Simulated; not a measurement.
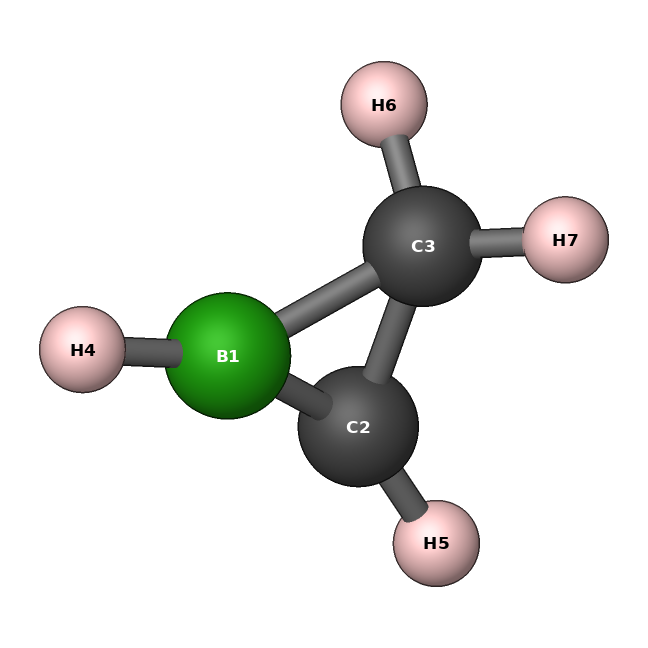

The questions are on Mulliken charges. Charge 0, doublet. The computed structure is the end point of a PBE0-D4/def2-TZVP optimisation. No frequency run is at hand to confirm it as a minimum. Method: UKS PBE0-D4/def2-TZVP.

List the Mulliken charges.

| atom | value (e) |
| --- | --- |
| B1 | −0.03 |
| C2 | −0.13 |
| C3 | −0.33 |
| H4 | 0.05 |
| H5 | 0.15 |
| H6 | 0.15 |
| H7 | 0.13 |

Mulliken values depend strongly on the basis set and can even reverse the polarity of a bond.

The PBE0-D4/def2-TZVP relaxation behind this (7 atoms in its input) took 16 s of wall time on 2 threads of Arm Neoverse V2. The host was shared, and the program was a development build.
